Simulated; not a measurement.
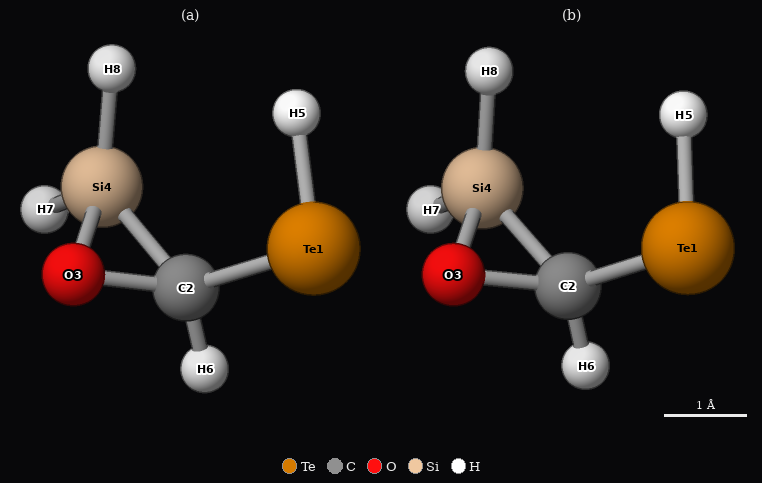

The structure of CH4OSiTe before (left) and after (right) a relaxation, at one scale.

A ball-and-stick model, seen from a free direction.

The start comes from PBE-D4/def2-SVP.

Computed with RKS PBE0-D4/def2-TZVP. Set-up: force threshold 0.005 eV/Å; at most 150 steps.

Q: Describe what moved and what it gained.

A: The energy falls by 8.02 kJ/mol in 10 accepted moves (11 points after the start). Largest force component: 0.96 eV/Å at the start, 0.0046 eV/Å at the end. The line search rejected the trial step at point 5 of the run, counted from 0. The largest move after the best rigid fit is that of H5, 0.11 Å. Largest moves by element: H 0.11 Å, Te 0.08 Å, Si 0.04 Å, O 0.03 Å, C 0.02 Å. Among the contacts that change: O3–Si4 1.723 → 1.665 Å, Te1–C2 2.184 → 2.126 Å, C2–Si4 1.834 → 1.802 Å, Te1–H5 1.683 → 1.659 Å.

Timing: the PBE0-D4/def2-TZVP relaxation behind this (8 atoms in its input) took 36 s of wall time on 4 threads of Arm Neoverse V1. The host was shared, so the time is rough. The program was a development build.
